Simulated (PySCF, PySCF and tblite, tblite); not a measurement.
**C6H9F2N: a path driven as pyramidal inversion, and NMR exchange**

How fast is pyramidal inversion in C6H9F2N (`FC1=CC[C@@H](F)CNC1`), and when do the exchanging lines merge?

Programs: PySCF 2.14.0 with density-fitted response routines of our own, and tblite 0.8.0. All values are computed, except where a source is named. Atoms count from 0 throughout.

## Step 1: The molecule as given

18 atoms, charge 0, multiplicity 1; geometry from: force field or distance geometry start.

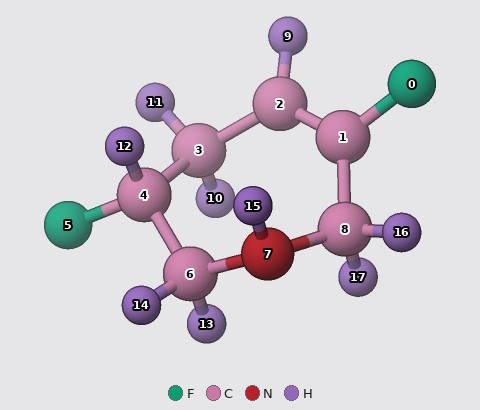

The starting geometry (fluorine teal, carbon pink, nitrogen red, hydrogen purple), atoms numbered.

## Step 2: GFN2-xTB relaxation, start minimum

Job settings and geometry (Å):

```
{"job": {"xc": "GFN2-xTB", "basis": "xTB", "kind": "relax"}, "charge": 0, "multiplicity": 1}
F      2.098100     2.225200     0.060200
C      1.158400     1.268600    -0.165900
C     -0.112400     1.639900    -0.105000
C     -1.308600     0.761700    -0.329000
C     -1.328800    -0.530100     0.514000
F     -2.547400    -1.126100     0.303600
C     -0.242200    -1.540600     0.123600
N      1.145000    -1.165400     0.437600
C      1.670900    -0.126700    -0.437500
H     -0.334700     2.692800     0.087200
H     -1.412800     0.520700    -1.389500
H     -2.213800     1.322700    -0.065100
H     -1.270800    -0.293100     1.585800
H     -0.335900    -1.818800    -0.933600
H     -0.460300    -2.462000     0.675700
H      1.224200    -0.876800     1.418500
H      2.754800    -0.107500    -0.297100
H      1.507600    -0.378200    -1.495100
```

Started as:

```
$ OMP_NUM_THREADS=1 python ens_run.py task.json out
```

The driver reads the study from task.json and runs its stages one after another.

The log of the run:

```text
step      E/eV     max force
  0    -811.01810    1.031
  1    -811.05996    0.466
  2    -811.08077    0.230
  3    -811.09016    0.188
  4    -811.09399    0.131
  5    -811.09613    0.108
  6    -811.09825    0.100
  7    -811.09981    0.103
  8    -811.10071    0.078
  9    -811.10135    0.083
 10    -811.10207    0.095
 11    -811.10297    0.074
 12    -811.10375    0.059
 13    -811.10439    0.069
 14    -811.10513    0.105
 15    -811.10586    0.098
 16    -811.10637    0.060
 17    -811.10671    0.046
 18    -811.10710    0.068
 19    -811.10763    0.093
 20    -811.10824    0.088
 21    -811.10875    0.054
 22    -811.10911    0.056
 23    -811.10945    0.052
 24    -811.10986    0.059
 25    -811.11027    0.061
 26    -811.11062    0.061
 27    -811.11092    0.049
 28    -811.11120    0.055
 29    -811.11142    0.047
 30    -811.11155    0.023
 31    -811.11165    0.024
 32    -811.11175    0.028
 33    -811.11188    0.037
 34    -811.11199    0.027
 35    -811.11206    0.019
 36    -811.11211    0.017
 37    -811.11217    0.023
 38    -811.11224    0.024
 39    -811.11229    0.016
 40    -811.11234    0.016
 41    -811.11238    0.015
 42    -811.11242    0.018
 43    -811.11246    0.014
 44    -811.11248    0.010
 45    -811.11250    0.009
 46    -811.11251    0.010
 47    -811.11252    0.009
 48    -811.11253    0.010
 49    -811.11255    0.010
 50    -811.11257    0.010
 51    -811.11259    0.013
 52    -811.11262    0.013
 53    -811.11264    0.012
 54    -811.11267    0.014
 55    -811.11270    0.015
 56    -811.11275    0.017
 57    -811.11279    0.014
 58    -811.11282    0.010
 59    -811.11283    0.009
 60    -811.11285    0.009
 61    -811.11287    0.014
 62    -811.11290    0.017
 63    -811.11293    0.017
 64    -811.11296    0.012
 65    -811.11299    0.013
 66    -811.11301    0.011
 67    -811.11303    0.012
 68    -811.11305    0.010
 69    -811.11306    0.008
 70    -811.11307    0.005
 71    -811.11307    0.003
 72    -811.11307    0.003
```

Relaxing gained 0.095 eV and moved the atoms by 0.09 Å on average (rms).

## Step 3: Relaxed scan, inversion

Job settings and geometry (Å):

```
{"job": {"xc": "GFN2-xTB", "basis": "xTB", "coordinate": [["t", [15, 6, 8, 7], 0.3333333333333333], ["t", [6, 8, 15, 7], 0.3333333333333333], ["t", [8, 15, 6, 7], 0.3333333333333333]], "kind": "drive"}, "charge": 0, "multiplicity": 1}
F      2.092401     2.175860     0.139185
C      1.118828     1.269867    -0.135949
C     -0.145151     1.660554    -0.090327
C     -1.300038     0.750937    -0.376051
C     -1.303006    -0.491382     0.516612
F     -2.547101    -1.091508     0.417930
C     -0.247649    -1.543106     0.134095
N      1.123619    -1.174011     0.383802
C      1.649537    -0.105680    -0.442472
H     -0.364231     2.686306     0.164695
H     -1.278585     0.428391    -1.421609
H     -2.236093     1.285761    -0.211178
H     -1.192782    -0.204701     1.571980
H     -0.350714    -1.777007    -0.929660
H     -0.460362    -2.454540     0.700996
H      1.265484    -0.964367     1.366730
H      2.735382    -0.086988    -0.314389
H      1.431704    -0.358067    -1.486046
```

The log of the run:

```text
point  coordinate     E/eV
  0     24.100     -811.08235
  1     16.800     -811.01099
  2      8.900     -810.93166
  3      0.600     -810.87636
  4     -7.900     -810.86601
  5    -16.300     -810.90275
  6    -24.100     -810.96262
  7    -31.100     -811.00441
```

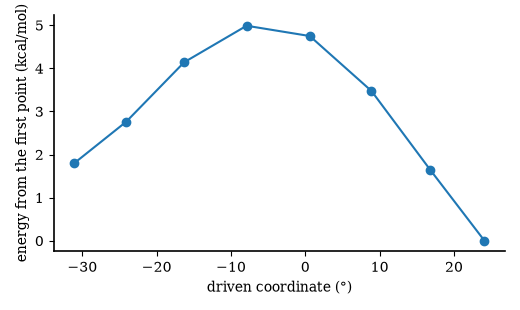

Energy along the scan.

## Step 4: Nudged elastic band, leg 1

The job, as its differences from that of step 3:

```diff
@@ -1,2 +1,2 @@
-{"job": {"xc": "GFN2-xTB", "basis": "xTB", "coordinate": [["t", [15, 6, 8, 7], 0.3333333333333333], ["t", [6, 8, 15, 7], 0.3333333333333333], ["t", [8, 15, 6, 7], 0.3333333333333333]], "kind": "drive"}, "charge": 0, "multiplicity": 1}
+{"job": {"xc": "GFN2-xTB", "basis": "xTB", "kind": "neb"}, "charge": 0, "multiplicity": 1}
 F      2.092401     2.175860     0.139185
```

The log of the run:

```text
image   E - E0 / eV
  0       0.0000
  1       0.0312
  2       0.1445
  3       0.2495
  4       0.1701
  5       0.1164
  6       0.1038
```

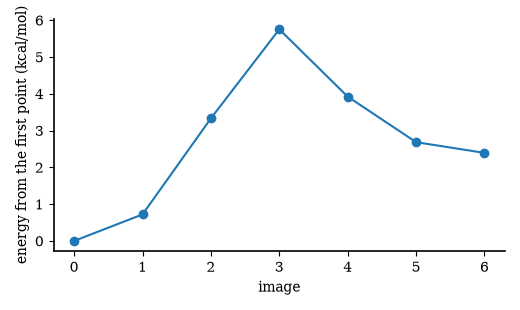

Energy along the band.

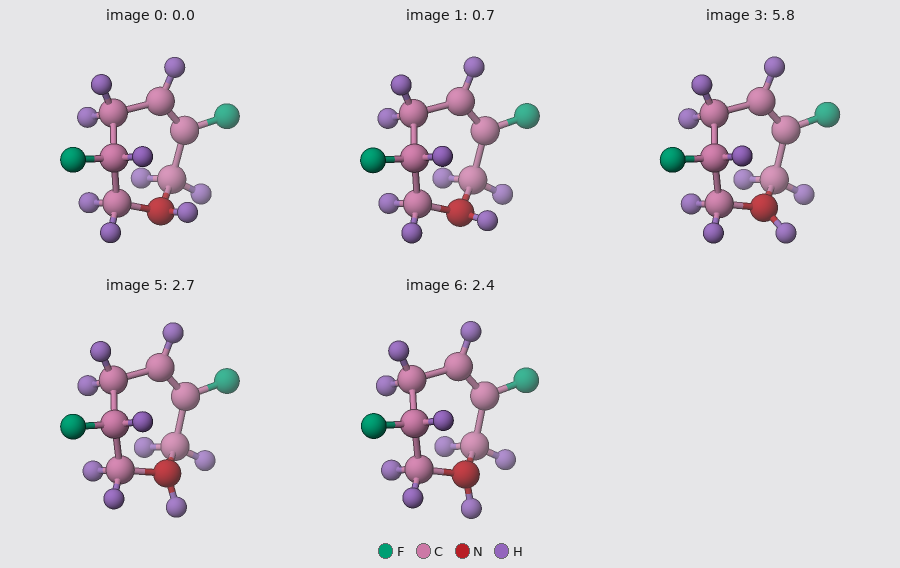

Images along the band, with energies in kcal/mol.

## Step 5: Saddle search, leg 1

Job settings and geometry (Å):

```
{"job": {"xc": "GFN2-xTB", "basis": "xTB", "kind": "saddle"}, "charge": 0, "multiplicity": 1}
F      2.072056     2.243154     0.080865
C      1.109790     1.313095    -0.148177
C     -0.160531     1.682240    -0.110422
C     -1.309300     0.760089    -0.385254
C     -1.342543    -0.472969     0.519951
F     -2.579383    -1.079422     0.370092
C     -0.260466    -1.517569     0.186324
N      1.051382    -1.042715     0.473681
C      1.649035    -0.074477    -0.393969
H     -0.393642     2.712896     0.111194
H     -1.273357     0.420028    -1.425041
H     -2.246710     1.299965    -0.244523
H     -1.273193    -0.180301     1.574731
H     -0.352610    -1.771821    -0.881890
H     -0.465197    -2.418668     0.767457
H      1.595446    -1.469923     1.192957
H      2.729609    -0.055549    -0.244004
H      1.449614    -0.348053    -1.443970
```

The log of the run:

```text
step      E/eV     max force
  0    -810.86359   0.0457
  1    -810.86484   0.0287
  2    -810.86486   0.0022
lowest wavenumbers (cm-1): -617.7 87.4 107.3 226.9 271.9 300.3
```

Point group C1; 1 imaginary mode, 618i cm⁻¹, carried by H15, N7. Steps downhill from it reached both ends.

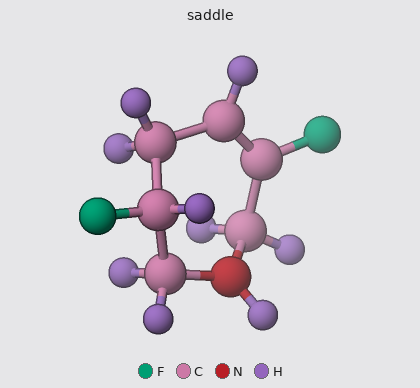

The saddle point.

## Step 6: Shieldings, start: PBE0/pcSseg-1 in tetrahydrofuran

Job settings and geometry (Å):

```
{"job": {"kind": "nmr", "xc": "PBE0", "basis": "pcSseg-1", "solvent": "tetrahydrofuran", "pop": false}, "charge": 0, "multiplicity": 1}
F      2.092401     2.175860     0.139185
C      1.118828     1.269867    -0.135949
C     -0.145151     1.660554    -0.090327
C     -1.300038     0.750937    -0.376051
C     -1.303006    -0.491382     0.516612
F     -2.547101    -1.091508     0.417930
C     -0.247649    -1.543106     0.134095
N      1.123619    -1.174011     0.383802
C      1.649537    -0.105680    -0.442472
H     -0.364231     2.686306     0.164695
H     -1.278585     0.428391    -1.421609
H     -2.236093     1.285761    -0.211178
H     -1.192782    -0.204701     1.571980
H     -0.350714    -1.777007    -0.929660
H     -0.460362    -2.454540     0.700996
H      1.265484    -0.964367     1.366730
H      2.735382    -0.086988    -0.314389
H      1.431704    -0.358067    -1.486046
```

The log of the run:

```text
coarse grid: 15336 points
cycle   1  E = -487.7489882582  dE =  1.266e+00  |g| = 6.491e-01  |ddm| = 3.812e+00
cycle   2  E = -487.7025194374  dE =  4.647e-02  |g| = 8.636e-01  |ddm| = 1.067e+00
cycle   3  E = -487.8220321899  dE = -1.195e-01  |g| = 7.630e-02  |ddm| = 6.174e-01
cycle   4  E = -487.8231352490  dE = -1.103e-03  |g| = 3.293e-02  |ddm| = 8.459e-02
cycle   5  E = -487.8233855729  dE = -2.503e-04  |g| = 7.773e-03  |ddm| = 3.100e-02
cycle   6  E = -487.8233951492  dE = -9.576e-06  |g| = 4.088e-03  |ddm| = 8.721e-03
cycle   7  E = -487.8233990414  dE = -3.892e-06  |g| = 4.846e-04  |ddm| = 3.306e-03
final grid: 149800 points
cycle   8  E = -487.8881420820  dE = -5.348e-05  |g| = 9.358e-03  |ddm| = 3.504e-02
cycle   9  E = -487.8881295638  dE =  1.252e-05  |g| = 1.271e-02  |ddm| = 1.823e-02
cycle  10  E = -487.8881621232  dE = -3.256e-05  |g| = 1.403e-03  |ddm| = 1.030e-02
cycle  11  E = -487.8881624379  dE = -3.147e-07  |g| = 2.668e-04  |ddm| = 1.258e-03
cycle  12  E = -487.8881624488  dE = -1.093e-08  |g| = 1.031e-04  |ddm| = 2.743e-04
cycle  13  E = -487.8881624510  dE = -2.211e-09  |g| = 4.419e-05  |ddm| = 1.098e-04
cycle  14  E = -487.8881624515  dE = -4.505e-10  |g| = 5.347e-06  |ddm| = 3.619e-05
converged SCF energy = -487.8881624515

GIAO shielding tensors (ppm)
atom      isotropic    diamagn.    paramagn.     s11        s22        s33       span
  0 F      265.110     475.774    -210.664    196.831    296.700    301.797    104.965
  1 C        5.380     255.286    -249.905   -108.742     53.524     71.359    180.102
  2 C       79.164     258.034    -178.870    -16.654     95.612    158.534    175.187
  3 C      153.204     249.620     -96.416    137.141    151.461    171.008     33.867
  4 C       93.956     246.599    -152.643     65.871     71.356    144.641     78.770
  5 F      379.952     472.173     -92.220    338.058    391.794    410.005     71.947
  6 C      125.419     245.748    -120.329    102.797    123.742    149.717     46.920
  7 N      213.282     322.575    -109.293    190.887    199.034    249.925     59.038
  8 C      133.622     245.924    -112.302    113.193    131.890    155.783     42.590
  9 H       25.991      30.345      -4.354     23.094     26.578     28.301      5.207
 10 H       29.016      30.573      -1.557     26.559     27.529     32.959      6.401
 11 H       28.996      29.760      -0.764     24.343     28.021     34.625     10.283
 12 H       27.339      31.209      -3.870     24.035     28.826     29.156      5.121
 13 H       28.807      30.123      -1.317     25.259     28.675     32.486      7.228
 14 H       27.935      28.900      -0.965     22.793     28.061     32.952     10.159
 15 H       30.731      33.291      -2.560     22.992     30.209     38.992     16.000
 16 H       27.997      27.913       0.084     22.615     27.679     33.697     11.082
 17 H       28.012      29.153      -1.140     24.859     26.934     32.244      7.385
```

It took 29 s on 1 thread of Arm Neoverse V2, shared host; peak memory 1 GiB.

In short: HOMO -6.52 eV, LUMO 0.24 eV; dipole 0.28 D.

## Step 7: Shieldings, saddle of leg 1: PBE0/pcSseg-1 in tetrahydrofuran

Job settings and geometry (Å):

```
{"job": {"kind": "nmr", "xc": "PBE0", "basis": "pcSseg-1", "solvent": "tetrahydrofuran", "pop": false}, "charge": 0, "multiplicity": 1}
F      2.063251     2.241193     0.118790
C      1.103863     1.314421    -0.133774
C     -0.166268     1.684477    -0.114745
C     -1.306595     0.755270    -0.399503
C     -1.336046    -0.464325     0.523882
F     -2.578187    -1.065975     0.404652
C     -0.265489    -1.519562     0.187449
N      1.051966    -1.050992     0.462887
C      1.646571    -0.069841    -0.393287
H     -0.405105     2.713534     0.108104
H     -1.254043     0.402880    -1.434325
H     -2.249521     1.289608    -0.277039
H     -1.246631    -0.155510     1.572633
H     -0.375021    -1.784440    -0.877007
H     -0.470578    -2.412905     0.780259
H      1.607968    -1.502452     1.158130
H      2.726355    -0.048577    -0.238077
H      1.453508    -0.326806    -1.449031
```

The log of the run:

```text
coarse grid: 15336 points
cycle   1  E = -487.7417359212  dE =  1.301e+00  |g| = 6.458e-01  |ddm| = 3.832e+00
cycle   2  E = -487.6963246654  dE =  4.541e-02  |g| = 8.552e-01  |ddm| = 1.052e+00
cycle   3  E = -487.8139778833  dE = -1.177e-01  |g| = 7.228e-02  |ddm| = 6.136e-01
cycle   4  E = -487.8149258201  dE = -9.479e-04  |g| = 3.482e-02  |ddm| = 8.565e-02
cycle   5  E = -487.8152058293  dE = -2.800e-04  |g| = 7.895e-03  |ddm| = 3.332e-02
cycle   6  E = -487.8152165817  dE = -1.075e-05  |g| = 3.760e-03  |ddm| = 8.763e-03
cycle   7  E = -487.8152198318  dE = -3.250e-06  |g| = 5.604e-04  |ddm| = 3.060e-03
final grid: 149800 points
cycle   8  E = -487.8806487722  dE = -5.407e-05  |g| = 9.753e-03  |ddm| = 3.628e-02
cycle   9  E = -487.8806340606  dE =  1.471e-05  |g| = 1.344e-02  |ddm| = 1.995e-02
cycle  10  E = -487.8806704527  dE = -3.639e-05  |g| = 1.405e-03  |ddm| = 1.130e-02
cycle  11  E = -487.8806707739  dE = -3.213e-07  |g| = 2.802e-04  |ddm| = 1.295e-03
cycle  12  E = -487.8806707860  dE = -1.211e-08  |g| = 1.063e-04  |ddm| = 2.963e-04
cycle  13  E = -487.8806707884  dE = -2.325e-09  |g| = 4.611e-05  |ddm| = 1.154e-04
cycle  14  E = -487.8806707889  dE = -4.931e-10  |g| = 5.349e-06  |ddm| = 3.848e-05
converged SCF energy = -487.8806707889

GIAO shielding tensors (ppm)
atom      isotropic    diamagn.    paramagn.     s11        s22        s33       span
  0 F      266.125     474.946    -208.820    197.131    296.150    305.095    107.964
  1 C        3.672     254.116    -250.444   -112.760     51.482     72.294    185.054
  2 C       81.171     257.147    -175.975    -12.483     98.503    157.493    169.976
  3 C      152.973     249.083     -96.111    136.242    151.747    170.929     34.688
  4 C       93.212     245.324    -152.112     66.962     69.475    143.199     76.237
  5 F      380.652     471.788     -91.136    340.058    392.358    409.541     69.483
  6 C      127.018     244.871    -117.853    101.234    128.394    151.426     50.192
  7 N      241.977     324.836     -82.860    190.857    251.036    284.036     93.179
  8 C      135.965     245.304    -109.339    115.849    133.924    158.122     42.273
  9 H       26.109      29.993      -3.884     23.103     26.853     28.372      5.269
 10 H       29.050      30.366      -1.316     26.668     27.645     32.837      6.170
 11 H       29.035      29.493      -0.458     24.348     28.078     34.679     10.331
 12 H       27.287      30.573      -3.286     24.065     28.607     29.191      5.126
 13 H       28.621      29.645      -1.024     24.253     28.844     32.766      8.513
 14 H       27.851      28.786      -0.935     23.261     27.845     32.447      9.186
 15 H       30.033      32.708      -2.676     20.475     27.867     41.756     21.280
 16 H       28.067      27.857       0.210     23.245     27.465     33.491     10.247
 17 H       27.833      28.645      -0.812     23.744     27.306     32.448      8.705
```

Wall time 35 s (1 thread of Arm Neoverse V2, shared host); peak memory 1.1 GiB.

Key values: HOMO -6.11 eV, LUMO 0.40 eV; dipole 1.84 D.

The fields below are evaluated on a grid from the run's orbitals.

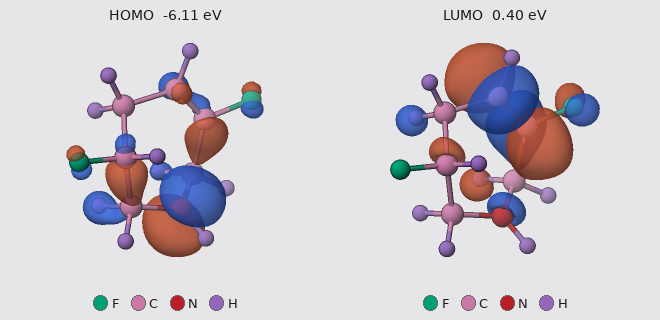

PBE0/pcSseg-1 orbitals near the gap, drawn at the value that encloses 70 % of each; the two colours are the two signs.

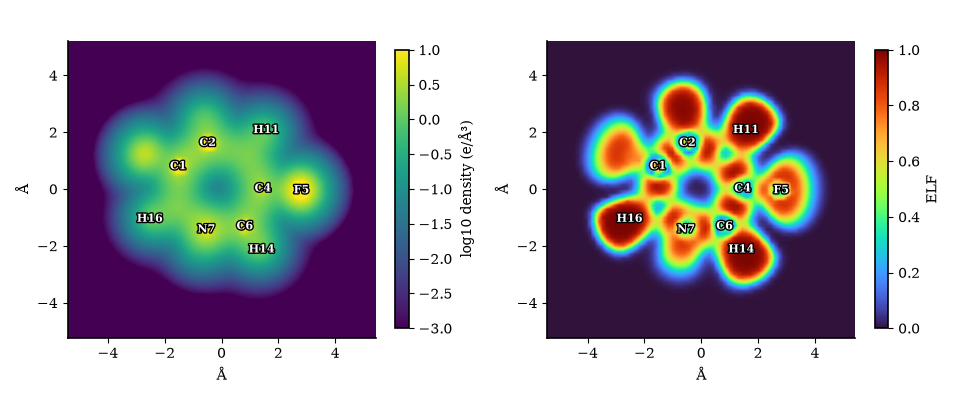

Density (left) and ELF (right) in a plane through or near 9 of the atoms.

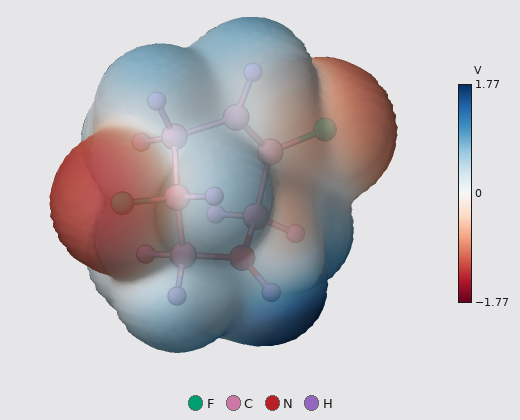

The potential that a unit positive charge feels on the 0.002 e/bohr³ surface, from -1.18 V near F5 to 1.77 V near H15.

## Step 8: Shieldings, end: PBE0/pcSseg-1 in tetrahydrofuran

Job settings and geometry (Å):

```
{"job": {"kind": "nmr", "xc": "PBE0", "basis": "pcSseg-1", "solvent": "tetrahydrofuran", "pop": false}, "charge": 0, "multiplicity": 1}
F      2.024751     2.255930     0.130959
C      1.073965     1.318079    -0.107559
C     -0.191861     1.697625    -0.163191
C     -1.325193     0.758381    -0.430044
C     -1.331454    -0.429942     0.531197
F     -2.567156    -1.049672     0.440936
C     -0.263972    -1.485109     0.235167
N      1.051217    -1.019414     0.619721
C      1.638997    -0.059486    -0.300393
H     -0.428147     2.738522    -0.003095
H     -1.272154     0.379524    -1.455825
H     -2.273147     1.285772    -0.318740
H     -1.234714    -0.086863     1.567825
H     -0.325692    -1.759198    -0.833486
H     -0.504627    -2.370857     0.828010
H      1.673975    -1.813256     0.715370
H      2.712028    -0.005382    -0.106269
H      1.490498    -0.357526    -1.356150
```

The log of the run:

```text
coarse grid: 15336 points
cycle   1  E = -487.7485034100  dE =  1.271e+00  |g| = 6.430e-01  |ddm| = 3.823e+00
cycle   2  E = -487.7059528438  dE =  4.255e-02  |g| = 8.461e-01  |ddm| = 1.045e+00
cycle   3  E = -487.8200674466  dE = -1.141e-01  |g| = 7.611e-02  |ddm| = 6.081e-01
cycle   4  E = -487.8211156590  dE = -1.048e-03  |g| = 3.444e-02  |ddm| = 8.906e-02
cycle   5  E = -487.8213892851  dE = -2.736e-04  |g| = 7.837e-03  |ddm| = 3.314e-02
cycle   6  E = -487.8213993963  dE = -1.011e-05  |g| = 3.945e-03  |ddm| = 8.736e-03
cycle   7  E = -487.8214029854  dE = -3.589e-06  |g| = 5.391e-04  |ddm| = 3.179e-03
final grid: 149800 points
cycle   8  E = -487.8867177309  dE = -5.662e-05  |g| = 9.763e-03  |ddm| = 3.816e-02
cycle   9  E = -487.8867031166  dE =  1.461e-05  |g| = 1.341e-02  |ddm| = 1.937e-02
cycle  10  E = -487.8867397475  dE = -3.663e-05  |g| = 1.424e-03  |ddm| = 1.098e-02
cycle  11  E = -487.8867400707  dE = -3.232e-07  |g| = 2.878e-04  |ddm| = 1.312e-03
cycle  12  E = -487.8867400836  dE = -1.284e-08  |g| = 9.683e-05  |ddm| = 2.914e-04
cycle  13  E = -487.8867400853  dE = -1.785e-09  |g| = 4.892e-05  |ddm| = 1.128e-04
cycle  14  E = -487.8867400859  dE = -5.566e-10  |g| = 5.297e-06  |ddm| = 3.970e-05
converged SCF energy = -487.8867400859

GIAO shielding tensors (ppm)
atom      isotropic    diamagn.    paramagn.     s11        s22        s33       span
  0 F      264.376     474.399    -210.023    197.891    294.695    300.542    102.651
  1 C        8.730     252.563    -243.833   -102.334     57.688     70.836    173.171
  2 C       79.535     257.565    -178.031    -16.424     97.411    157.617    174.041
  3 C      153.026     249.225     -96.199    137.639    150.492    170.947     33.308
  4 C       92.574     244.421    -151.847     64.919     68.733    144.071     79.152
  5 F      376.888     471.649     -94.761    323.800    392.759    414.105     90.305
  6 C      123.549     247.095    -123.546    101.889    120.213    148.546     46.656
  7 N      221.300     319.553     -98.254    186.267    223.482    254.150     67.883
  8 C      132.242     247.782    -115.540    115.149    125.283    156.295     41.145
  9 H       25.981      29.808      -3.827     22.920     26.671     28.351      5.431
 10 H       29.120      30.347      -1.227     26.705     27.490     33.165      6.460
 11 H       29.010      29.434      -0.425     24.310     28.012     34.707     10.396
 12 H       27.164      30.203      -3.039     23.914     28.425     29.153      5.239
 13 H       28.790      30.430      -1.640     25.173     28.538     32.660      7.487
 14 H       27.939      29.236      -1.297     23.643     27.718     32.456      8.813
 15 H       30.176      30.738      -0.562     20.426     28.480     41.621     21.196
 16 H       28.095      28.321      -0.226     23.606     27.245     33.435      9.829
 17 H       27.965      29.374      -1.409     24.260     27.090     32.543      8.283
```

Wall time 29 s (1 thread of Arm Neoverse V2, shared host); peak memory 1.1 GiB.

Key values: HOMO -6.86 eV, LUMO 0.31 eV; dipole 2.39 D.

[end of part 1 of 2]
